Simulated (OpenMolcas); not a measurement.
# RI-MP2/pcseg-1 (RICD fitting, electric field -0.01 a.u., field axis z) run of SiH3Br (SiBrH3)

What is the energy difference between two shapes of SiH3Br (SiBrH3) at RI-MP2/pcseg-1 (RICD fitting, electric field -0.01 a.u., field axis z)? 

The results are computed with OpenMolcas 26.06.

8 further runs of the same task are left out: 1 that didn't finish, 7 set aside as unsound or not needed.

## Step 1: Starting point

The species is SiH3Br (5 atoms), meant as a singlet with charge 0. As SMILES, `[H][Si]([H])([H])Br`. Geometry: relaxed at GFN2-xTB.

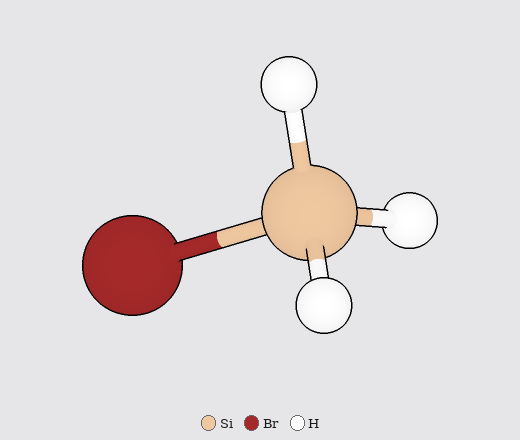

Viewed from a chosen angle; silicon light orange, bromine red, hydrogen white.

## Step 2: A single-point energy at RI-MP2/pcseg-1 (RICD fitting, electric field -0.01 a.u., field axis z)

File run.inp:

```
* BrH3Si RI-MP2

&GATEWAY
  BasLib=$CurrDir
  Coord
  5
  angstrom
  Si      -0.001670       0.001880      -0.207420
  Br       0.013160      -0.019750       2.002820
  H        1.396060       0.010900      -0.606440
  H       -0.707900       1.215780      -0.582090
  H       -0.699650      -1.208820      -0.606880
  Basis=pcseg-1
  Group=NoSym
  RICD
  aCD

&SEWARD

&FFPT
  Dipole
  Z 0.01

&SCF
  PrOrbitals=1 2

&MBPT2
  Frozen=14
```

The basis set pcseg-1 is read from a file made from the Basis Set Exchange's data (not shown).

The run is started by

```bash
$ export MOLCAS_MEM=1860
$ pymolcas run.inp > run.log
```

The log of the run:

```text
--- Start Module: gateway ---
[...]
--- Stop Module: gateway /rc=_RC_ALL_IS_WELL_ ---
[...]
      Basis functions           60
[...]
--- Start Module: scf ---
[...]
       Convergence after   9 Iterations
[...]
::    Total SCF energy                              -2862.7899563820
[...]
      Total spin, S                                     0.0000000000
[...]
      Total electronic charge=   52.000000
      Total            charge=   -0.000000
[...]
      Dipole Moment (debye):
      Origin of the operator (angstrom)=    0.0089   -0.0135    1.3687
                   X= -1.8050E-02               Y=  2.2970E-02               Z= -3.2283E+00           Total=  3.2285E+00
      Quadrupole Moment (debye*angstrom):
[...]
--- Stop Module: scf /rc=_RC_ALL_IS_WELL_ ---
--- Start Module: mbpt2 ---
[...]
WARNING!
Default frozen orbitals as non valence orbitals is overwritten by user input.
Default values:  16
[...]
       Reference weight ( Cref**2 )         =        0.91678
::    Total MBPT2 energy                            -2863.0062967010
[...]
--- Stop Module: mbpt2 /rc=_RC_ALL_IS_WELL_ ---
[...]
```

Wall time 2 s (1 thread of Arm Neoverse V2, shared host).

## Step 3: The distorted shape at the same level

File run.input:

```
* BrH3Si RI-MP2

&GATEWAY
  BasLib=$CurrDir
  Coord
  5
  angstrom
  Si      -0.003161      -0.001794      -0.198946
  Br      -0.025867      -0.007331       2.008075
  H        1.378545      -0.001689      -0.604825
  H       -0.750575       1.203447      -0.606792
  H       -0.729628      -1.181845      -0.617319
  Basis=pcseg-1
  Group=NoSym
  RICD
  aCD

&SEWARD

&FFPT
  Dipole
  Z 0.01

&SCF
  PrOrbitals=1 2

&MBPT2
  Frozen=14
```

The basis set pcseg-1 is read from a file made from the Basis Set Exchange's data (not shown).

The run is started by

```bash
$ export MOLCAS_MEM=1860
$ pymolcas run.input > run.log
```

The log of the run:

```text
--- Start Module: gateway ---
[...]
--- Stop Module: gateway /rc=_RC_ALL_IS_WELL_ ---
[...]
      Basis functions           60
[...]
--- Start Module: scf ---
[...]
       Convergence after   9 Iterations
[...]
::    Total SCF energy                              -2862.7893944190
[...]
      Total spin, S                                     0.0000000000
[...]
      Total electronic charge=   52.000000
      Total            charge=   -0.000000
[...]
      Dipole Moment (debye):
      Origin of the operator (angstrom)=   -0.0203   -0.0055    1.3743
                   X=  1.5103E-01               Y= -2.4073E-02               Z= -3.1101E+00           Total=  3.1139E+00
      Quadrupole Moment (debye*angstrom):
[...]
--- Stop Module: scf /rc=_RC_ALL_IS_WELL_ ---
--- Start Module: mbpt2 ---
[...]
WARNING!
Default frozen orbitals as non valence orbitals is overwritten by user input.
Default values:  16
[...]
       Reference weight ( Cref**2 )         =        0.91672
::    Total MBPT2 energy                            -2863.0057911620
[...]
--- Stop Module: mbpt2 /rc=_RC_ALL_IS_WELL_ ---
[...]
```

Run time: 2 s. Hardware: 1 thread of Arm Neoverse V2, shared host.

## Step 4: Results

Level: RI-MP2/pcseg-1 (RICD fitting, electric field -0.01 a.u., field axis z), 14 core orbitals frozen.

| quantity | value |
| --- | --- |
| first shape: total energy | -2863.00630 Eh |
| first shape: dipole moment (mean-field density) | 3.23 D |
| first shape: HOMO–LUMO gap (Hartree–Fock orbitals) | 14.75 eV |
| first shape: correlation energy (14 core orbitals frozen) | -216.3 mEh |
| distorted shape: total energy | -2863.00579 Eh |
| distorted shape: dipole moment (mean-field density) | 3.11 D |
| distorted shape: HOMO–LUMO gap (Hartree–Fock orbitals) | 14.78 eV |
| distorted shape: correlation energy (14 core orbitals frozen) | -216.4 mEh |
| energy change with the atoms displaced | 0.014 eV |

What this shows: With the atoms displaced the energy rises by 0.01 eV (0.3 kcal/mol). The first shape isn't relaxed at this level, so the change isn't measured from a minimum. Mulliken charges (first shape) of the mean-field density run from -0.51 on Br2 to +0.89 on Si1; they depend strongly on the basis.
